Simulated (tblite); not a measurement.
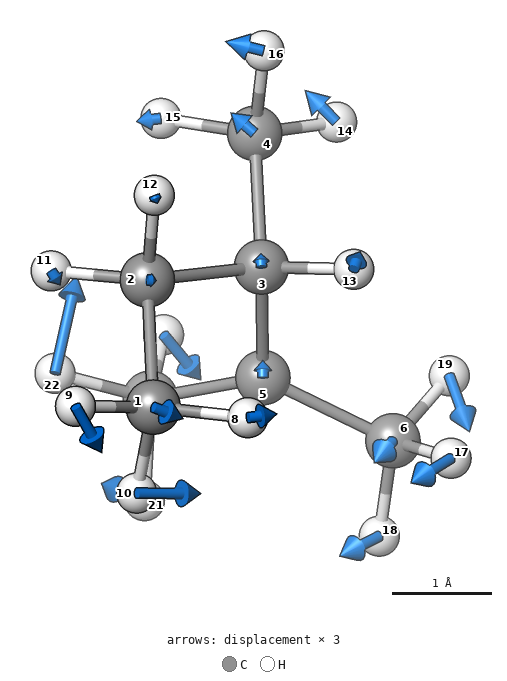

A relaxation of C$_{7}$H$_{15}$ (multiplicity 2). The starting structure is drawn; blue arrows show the displacements, 3 times their true length. The two geometries are superimposed by the best rigid fit.

Style: ball-and-stick. Shown from a free direction.

These are results of GFN2-xTB geometry optimisation, gas phase in tblite 0.8.0, not measurements. 

What happened in the run?

Answer. After 89 geometry steps the energy has fallen by 1.70 kcal/mol. An H atom moves most after the best rigid fit: 0.36 Å. By element the largest moves are H 0.36 Å, C 0.14 Å. Among the contacts that change: C–C 1.518 → 1.539 Å, C–H 1.105 → 1.088 Å, C–C 1.559 → 1.542 Å, C–C 1.499 → 1.485 Å. Cost: 0.44 s on 1 thread of Arm Neoverse V2 (shared host).
